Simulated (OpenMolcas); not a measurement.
## Run report: CHNO, excited-state calculation (part 1 of 3)

The run: excited-state calculation of CHNO. Method and program: CASPT2/cc-pVDZ (OpenMolcas 26.06).

The geometry comes from this level: PBE0-D4/def2-TZVP.

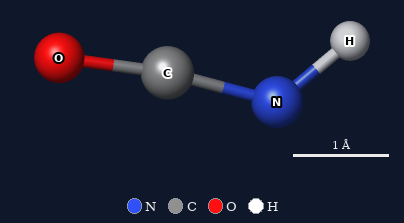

Fig. 1: The input geometry (ball-and-stick view, seen on its broad side). Bond lengths as drawn: C–N 1.21 Å, C–O 1.16 Å and H–N 1.00 Å.

**Input**
```
>>> EXPORT MOLCAS_PRINT=2

&GATEWAY
  Coord
  geom.xyz
  Basis
  cc-pVDZ
  Group
  NoSym

&SEWARD

&RASSCF
  FileOrb
  $CurrDir/step2.RasOrb
  Spin
  1
  Nactel
  6 0 0
  Inactive
  8
  Ras2
  6
  CIRoot
  3 3 1
  OrbListing
  Nothing

&CASPT2
  Multistate
  all
  Imaginary
  0.2

&RASSI
  NrOfJobIphs
  1 all
  IphNames
  JOBMIX
  EJob
```

**File geom.xyz**
```
4

N      0.505000    -0.390800    -0.422600
C     -0.462300     0.160800     0.046400
O     -1.461800     0.645200     0.383400
H      1.419000    -0.415200    -0.007200
```

Run on 1 thread of Arm Neoverse V1, 24 GiB of memory available, shared host.

Command:
```bash
export MOLCAS_MEM=1860
pymolcas step3.inp > step3.log
```

**The program's output**
```
--- Start Module: gateway ---

                                              &GATEWAY

                       available to each process: 1.9 GB of memory, 1 thread

++    Symmetry information:
      ---------------------

                    Character Table for C1

                             E
                    a        1  x, y, xy, Rz, z, xz, Ry, yz, Rx, I
--

++    Basis set information:
      ----------------------

      Basis set label: N.CC-PVDZ.........

      Electronic valence basis set:
      ------------------
      Associated Effective Charge   7.000000 au
      Associated Actual Charge      7.000000 au
      Nuclear Model: Point charge

      Shell  nPrim  nBasis  Cartesian Spherical Contaminant
         s       9       3        X
         p       4       2        X
         d       1       1                 X

      Basis set label: C.CC-PVDZ.........

      Electronic valence basis set:
      ------------------
      Associated Effective Charge   6.000000 au
      Associated Actual Charge      6.000000 au
      Nuclear Model: Point charge

      Shell  nPrim  nBasis  Cartesian Spherical Contaminant
         s       9       3        X
         p       4       2        X
         d       1       1                 X

      Basis set label: O.CC-PVDZ.........

      Electronic valence basis set:
      ------------------
      Associated Effective Charge   8.000000 au
      Associated Actual Charge      8.000000 au
      Nuclear Model: Point charge

      Shell  nPrim  nBasis  Cartesian Spherical Contaminant
         s       9       3        X
         p       4       2        X
         d       1       1                 X

      Basis set label: H.CC-PVDZ.........

      Electronic valence basis set:
      ------------------
      Associated Effective Charge   1.000000 au
      Associated Actual Charge      1.000000 au
      Nuclear Model: Point charge

      Shell  nPrim  nBasis  Cartesian Spherical Contaminant
         s       4       2        X
         p       1       1        X
--

++    Molecular structure info:
      -------------------------

                    ************************************************
                    **** Cartesian Coordinates / bohr, angstrom ****
                    ************************************************

     Center  Label                x              y              z                     x              y              z
        1      N1               0.954312      -0.738505      -0.798598              0.505000      -0.390800      -0.422600
        2      C2              -0.873620       0.303868       0.087683             -0.462300       0.160800       0.046400
        3      O3              -2.762402       1.219251       0.724521             -1.461800       0.645200       0.383400
        4      H4               2.681521      -0.784614      -0.013606              1.419000      -0.415200      -0.007200

                    ***************************************
                    *    InterNuclear Distances / bohr    *
                    ***************************************

               1 N1            2 C2            3 O3            4 H4
    1 N1       0.000000
    2 C2       2.283281        0.000000
    3 O3       4.468407        2.193395        0.000000
    4 H4       1.897786        3.719420        5.847786        0.000000

                    *******************************************
                    *    InterNuclear Distances / angstrom    *
                    *******************************************

               1 N1            2 C2            3 O3            4 H4
    1 N1       0.000000
    2 C2       1.208260        0.000000
    3 O3       2.364579        1.160695        0.000000
    4 H4       1.004265        1.968232        3.094515        0.000000

                    **************************************
                    *    Valence Bond Angles / degree    *
                    **************************************
                          Atom centers                 Phi
                      2 C2       1 N1       4 H4       125.39
                      1 N1       2 C2       3 O3       173.03

           ***************************************************************
           *              Valence Dihedral Angles / degree               *
           ***************************************************************
                    Atom centers                       Phi1     Phi2     Theta
           3 O3       2 C2       1 N1       4 H4        173.03   125.39  -179.95
--

            Nuclear Potential Energy             59.48059406 au

--- Stop Module: gateway /rc=_RC_ALL_IS_WELL_ ---

--- Start Module: seward ---

                                              &SEWARD

                       available to each process: 1.9 GB of memory, 1 thread

               SEWARD will generate:
                  Multipole Moment integrals up to order  2
                  Kinetic Energy integrals
                  Nuclear Attraction integrals (point charge)
                  One-Electron Hamiltonian integrals
                  Velocity integrals
                  Orbital angular momentum around ( -0.8976   0.2794   0.0336 )
                  Velocity quadrupole around ( -0.8976   0.2794   0.0336 )
                  Two-Electron Repulsion integrals

                   Integrals are discarded if absolute value <: 1.00E-14
                   Integral cutoff threshold is set to       <: 1.00E-16

            Nuclear Potential Energy             59.48059406 au

      Basis set specifications :
      Symmetry species         a
      Basis functions           47

--- Stop Module: seward /rc=_RC_ALL_IS_WELL_ ---

--- Start Module: rasscf ---

                                              &RASSCF

                       available to each process: 1.9 GB of memory, 1 thread

      Header of the ONEINT file:
      --------------------------

      OrdInt status: non-squared

      Cartesian coordinates in angstrom:
      -----------------------------------------------------
      No.  Label        X            Y            Z
      -----------------------------------------------------
       1   N1         0.50500000  -0.39080000  -0.42260000
       2   C2        -0.46230000   0.16080000   0.04640000
       3   O3        -1.46180000   0.64520000   0.38340000
       4   H4         1.41900000  -0.41520000  -0.00720000
      -----------------------------------------------------
      Nuclear repulsion energy =   59.48059406

++    Wave function specifications:
      -----------------------------

      Number of closed shell electrons          16
      Number of electrons in active shells       6
      Max number of holes in RAS1 space          0
      Max nr of electrons in RAS3 space          0
      Number of inactive orbitals                8
      Number of active orbitals                  6
      Number of secondary orbitals              33
      Spin quantum number                      0.0
      State symmetry                             1
--

++    Orbital specifications:
      -----------------------

      Symmetry species                           1
                                                 a
      Frozen orbitals                            0
      Inactive orbitals                          8
      Active orbitals                            6
      RAS1 orbitals                              0
      RAS2 orbitals                              6
      RAS3 orbitals                              0
      Secondary orbitals                        33
      Deleted orbitals                           0
      Number of basis functions                 47
--

++    CI expansion specifications:
      ----------------------------

      Number of CSFs                           175
      Number of spin combinations              210
      Number of determinants                   400
      Number of root(s) required                 3
      Root chosen for geometry opt.              3
      CI roots used                              1     2     3
      weights                                0.333 0.333 0.333
      highest root included in the CI            3
      max. size of the explicit Hamiltonian    175
--

++    Optimization specifications:
      ----------------------------

      RASSCF algorithm: Conventional
      Maximum number of macro iterations       200
      Maximum number of SX iterations          100
      Threshold for RASSCF energy            1.000E-08
      Threshold for max MO rotation          1.000E-01
      Threshold for max BLB element          1.000E-04
      Level shift parameter                  5.000E-01
      Make Quasi-Newton update
--

      The MO-coefficients are taken from the file:
      step2.RasOrb
      Title: RASSCF average (pseudo-natural) orbitals

      Total molecular charge    0.00

      ************************************************************************************************************************
      *                                            Wave function control section                                             *
      ************************************************************************************************************************

                                         RASSCF iterations: Energy and convergence statistics
                                         ----------------------------------------------------

          iter iter root      energy       change     param      element    value   shift minimum  type update hh:mm:ss
 Nr of preliminary CI iterations:   1
        1   1    3    0  -167.64693650    0.00E+00   4.40E-05    8  14 1  3.35E-06   0.24   0.00    SX    NO    0:00:00
        2   1    3    0  -167.64693650   -4.36E-10   1.77E-05    8  12 1  2.38E-06   0.24   0.00    SX    NO    0:00:00
        3   1    3    0  -167.64693650   -1.16E-10  -1.21E-05    8  12 1  1.44E-06   0.24   0.00    SX    NO    0:00:00
        4   1    3    0  -167.64693650   -4.67E-11  -8.70E-06    8  12 1  1.05E-06   0.24   0.00    SX    NO    0:00:00
      Convergence after  4 iterations
        5   1    3    0  -167.64693650   -2.05E-11  -8.70E-06    8  12 1  6.22E-07   0.24   0.00    SX    NO    0:00:00

      ************************************************************************************************************************
                                                      Wave function printout:
                       occupation of active orbitals, and spin coupling of open shells (u,d: Spin up or down)
      ************************************************************************************************************************

      Note: transformation to natural orbitals
      has been made, which may change the order of the CSFs.

      printout of CI-coefficients larger than  0.05 for root  1
      energy=    -167.832151
      conf/sym  111111     Coeff  Weight
             1  222000  -0.96386 0.92904
             4  22u00d  -0.09728 0.00946
             5  2u2d00   0.12222 0.01494
            16  220002   0.09960 0.00992
            20  2udu0d  -0.08491 0.00721
            29  202200   0.07884 0.00622
            46  022002   0.06782 0.00460
            48  2uud0d   0.09467 0.00896

      printout of CI-coefficients larger than  0.05 for root  2
      energy=    -167.590004
      conf/sym  111111     Coeff  Weight
             2  22ud00  -0.96692 0.93492
            26  u2du0d   0.15436 0.02383
            35  ud2200  -0.09216 0.00849
            44  022u0d  -0.05100 0.00260
            51  u2ud0d  -0.09151 0.00837
            94  02ud02   0.10638 0.01132

      printout of CI-coefficients larger than  0.05 for root  3
      energy=    -167.518655
      conf/sym  111111     Coeff  Weight
             4  22u00d   0.61631 0.37984
             5  2u2d00   0.75092 0.56387
            20  2udu0d  -0.05104 0.00261
            28  u2d002  -0.13076 0.01710
            29  202200   0.12172 0.01481
           118  0u2d02  -0.08278 0.00685

      Natural orbitals and occupation numbers for root  1
      sym 1:   1.988513   1.955255   1.955912   0.042379   0.002329   0.055613

      Natural orbitals and occupation numbers for root  2
      sym 1:   1.929543   1.980468   1.010608   1.008730   0.008644   0.062007

      Natural orbitals and occupation numbers for root  3
      sym 1:   1.964960   1.403558   1.593553   0.591901   0.004864   0.441165

      ************************************************************************************************************************
      *                                                    Final results                                                     *
      ************************************************************************************************************************

++    Final optimization conditions:
      ------------------------------

      Average CI energy                            -167.64693650
      RASSCF energy for state  3                   -167.51865504
      Super-CI energy                                -0.00000000
      RASSCF energy change                           -0.00000000
      Max change in MO coefficients               1.421E-05
      Max non-diagonal density matrix element    -8.704E-06
      Maximum BLB matrix element                  6.223E-07
      (orbital pair   8,  12 in symmetry   1)
      Norm of electronic gradient            6.303E-02
--

      Final state energy(ies):
      ------------------------

::    RASSCF root number  1 Total energy:   -167.83215053
::    RASSCF root number  2 Total energy:   -167.59000393
::    RASSCF root number  3 Total energy:   -167.51865504
      Von Neumann Entropy (Root   1) =  0.34451

      Mulliken population analysis for root number:  1
      -----------------------------------------------

++    Molecular charges:
      ------------------
```

Timing: the OpenMolcas run behind this (4 atoms in its input) took 3.9 s (wall time) on one thread of Arm Neoverse V1. The machine was shared, so the time is rough.
